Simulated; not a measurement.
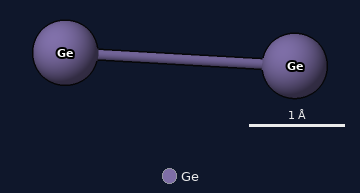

Fig. 1: The starting structure (ball-and-stick view, seen at an oblique angle). Sticks mark near contacts.

# Ge₂: geometry relaxation

System: Ge₂, multiplicity 3, SMILES [Ge]=[Ge].
Method: UKS PBE0-D4/def2-TZVPP.

**Input**
```yaml
crystal:
  periodic: [false, false, false]
  atoms:
    - { symbol: Ge, position_ang: [0.0, 0.0, -0.05666563] }
    - { symbol: Ge, position_ang: [0.0, 0.0, 2.36457563] }
magnetization:
  spin_polarized: true
  initial_magnetization: 2
basis:
  gaussian: { orbitals: def2-TZVPP }
hamiltonian:
  xc: pbe0
  dispersion: d4
relax:
  f_tol: 0.002
  max_steps: 150
```

Launch command:
```bash
dft run input.yaml --threads 2 --pin off --max-ram 5120MiB --backend cpu --events-out ev --progress --plain --runs-dir out
```

**The program's output**
```
The last accepted step is kept in [file] (removed where the run ends without a failure and the disk answers)
Engine: dft, x86_64-unknown-linux-gnu
Functional definition: PBE0
  parameter a = 0.25
  parameter kappa = 0.804
  parameter beta = 0.06672455060314922
  exchange = (1 - a)*pbe_x(kappa = kappa, mu = beta*pi^2/3) + a*exact_x
  correlation = pbe_c(beta = beta)
660 factors; integrals over basis functions are off by at most 2.1e-4 eV
mean field evaluation 1: about -113020.0691 eV, gradient 9.6e0 eV
mean field evaluation 2: about -113020.2054 eV, gradient 7.6e0 eV
mean field evaluation 4: about -113020.2760 eV, gradient 2.7e-1 eV
mean field evaluation 8: about -113020.2926 eV, gradient 3.8e-3 eV
mean field evaluation 16: about -113020.2926 eV, gradient 4.7e-5 eV
mean field -113020.29258261 eV, -4153.4191445051 hartree, gradient 3.3e-6 eV, S^2 2.004440; 2 other end points of the search recorded, 0 dependent functions left out
the calculation of the forces begins
reference -113020.29260257 eV, -4153.4191452388 hartree; 33, 31 occupied and 63, 65 virtual orbitals, 660 factors
relax step   1: F+E_penalty+E_count = -113020.33478320 eV  Δ(F+E_penalty+E_count) = +0.000e0 eV  max|allowed force component| = 4.214e-1 eV/Å  Δτ_max = 0.0000 Å  (74 SCF iters, accepted)
these checks for a lower state are left out or cut short: starts, cluster_reference, orbital_swaps, neighbouring_geometries, increment
660 factors; integrals over basis functions are off by at most 2.4e-4 eV
mean field evaluation 32: about -113020.2999 eV, gradient 2.1e-4 eV
mean field -113020.29987298 eV, -4153.4194124213 hartree, gradient 1.1e-5 eV, S^2 2.004480; 0 other end points of the search recorded, 0 dependent functions left out
the calculation of the forces begins
reference -113020.29989278 eV, -4153.4194131488 hartree; 33, 31 occupied and 63, 65 virtual orbitals, 660 factors
relax step   2: F+E_penalty+E_count = -113020.34212255 eV  Δ(F+E_penalty+E_count) = -7.339e-3 eV  max|allowed force component| = 1.463e-1 eV/Å  Δτ_max = 0.0251 Å  (56 SCF iters, accepted)
these checks for a lower state are left out or cut short: starts, cluster_reference, orbital_swaps, neighbouring_geometries, increment
660 factors; integrals over basis functions are off by at most 2.3e-4 eV
mean field -113020.30076333 eV, -4153.4194451409 hartree, gradient 1.5e-6 eV, S^2 2.004471; 0 other end points of the search recorded, 0 dependent functions left out
the calculation of the forces begins
reference -113020.30078316 eV, -4153.4194458698 hartree; 33, 31 occupied and 63, 65 virtual orbitals, 660 factors
relax step   3: F+E_penalty+E_count = -113020.34300178 eV  Δ(F+E_penalty+E_count) = -8.792e-4 eV  max|allowed force component| = 4.062e-3 eV/Å  Δτ_max = 0.0059 Å  (59 SCF iters, accepted)
these checks for a lower state are left out or cut short: starts, cluster_reference, orbital_swaps, neighbouring_geometries, increment
660 factors; integrals over basis functions are off by at most 2.3e-4 eV
mean field -113020.30076435 eV, -4153.4194451786 hartree, gradient 8.4e-6 eV, S^2 2.004471; 0 other end points of the search recorded, 0 dependent functions left out
the calculation of the forces begins
reference -113020.30078419 eV, -4153.4194459076 hartree; 33, 31 occupied and 63, 65 virtual orbitals, 660 factors
relax step   4: F+E_penalty+E_count = -113020.34300248 eV  Δ(F+E_penalty+E_count) = -6.976e-7 eV  max|allowed force component| = 7.249e-6 eV/Å  Δτ_max = 0.0002 Å  (46 SCF iters, accepted)
660 factors; integrals over basis functions are off by at most 2.3e-4 eV
mean field evaluation 64: about -113020.3007 eV, gradient 3.7e-2 eV
```

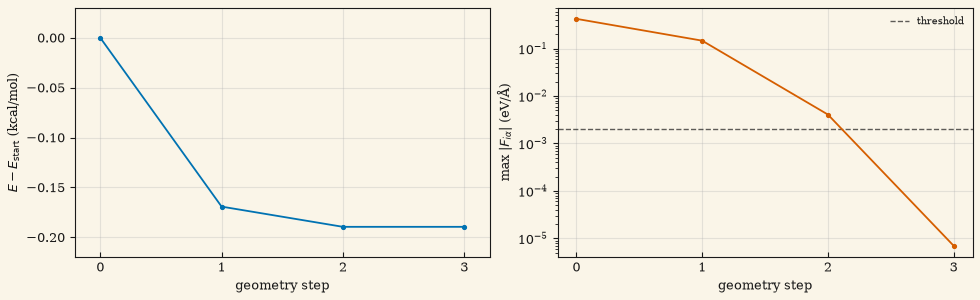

Fig. 2: Progress of the relaxation, step by step (the first geometry is step 0 here and step 1 in the log).

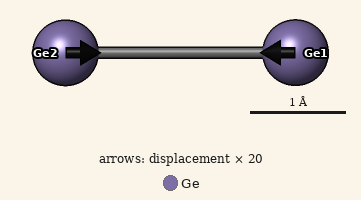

Fig. 3: The starting structure with the displacements as black arrows, magnified 20 times (ball-and-stick view, seen at a tilt). The two geometries are laid on each other by the best rigid fit. Over 3 geometry steps the energy falls by 0.19 kcal/mol. Largest force component: 0.42 eV/Å at the start, under 0.0001 eV/Å at the end. The largest moves after the best rigid fit, 0.019 Å, are those of Ge1 and Ge2. Among the contacts that change: Ge1–Ge2 2.421 → 2.383 Å. (Atoms are counted from 1 in the order of the input.)

```
mean field -113020.30076435 eV, -4153.4194451786 hartree, gradient 8.4e-6 eV, S^2 2.004471; 3 other end points of the search recorded, 0 dependent functions left out
the calculation of the forces begins
reference -113020.30078419 eV, -4153.4194459076 hartree; 33, 31 occupied and 63, 65 virtual orbitals, 660 factors
Total energy: -113020.34302231 eV, -4153.4209981300 hartree
Atom 0 at     0.000000    -0.000000    -0.037596 Å, force    -0.000000    -0.000000     0.000007 eV/Å
Atom 1 at    -0.000000     0.000000     2.345506 Å, force     0.000000    -0.000000    -0.000007 eV/Å
Dipole moment:    -0.000000     0.000000    -0.000000 e Å
```

**Trajectory as extended XYZ (Å, eV, eV/Å), 4 frames, from step=1 to step=4**
```
2
Properties=species:S:1:pos:R:3:forces:R:3 step=1 energy=-113020.33478
Ge    0.0000    0.0000   -0.0567    0.0000   0.0000   0.4214
Ge    0.0000    0.0000    2.3646    0.0000   0.0000  -0.4214
2
Properties=species:S:1:pos:R:3:forces:R:3 step=2 energy=-113020.34212
Ge    0.0000    0.0000   -0.0315    0.0000   0.0000  -0.1463
Ge    0.0000    0.0000    2.3394    0.0000   0.0000   0.1463
2
Properties=species:S:1:pos:R:3:forces:R:3 step=3 energy=-113020.34300
Ge    0.0000    0.0000   -0.0374    0.0000   0.0000  -0.0041
Ge    0.0000    0.0000    2.3453    0.0000   0.0000   0.0041
2
Properties=species:S:1:pos:R:3:forces:R:3 step=4 energy=-113020.34300
Ge    0.0000    0.0000   -0.0376    0.0000   0.0000   0.0000
Ge    0.0000    0.0000    2.3455    0.0000   0.0000   0.0000
```

**Key numbers**

```csv
quantity,value
outcome,converged
total energy,−113020.3430 eV
mean-field energy,−113020.3008 eV
⟨S²⟩,2.004
SCF solution under orbital rotations,stable
largest force (length of the vector) at the end,under 0.001 eV/Å
hardware,"2 threads of Intel Xeon @ 2.50GHz (Skylake/Cascade Lake), 189 GiB of memory available, shared host"
wall time,39 s (CPU time 67 s)
peak memory,0.25 GiB
```
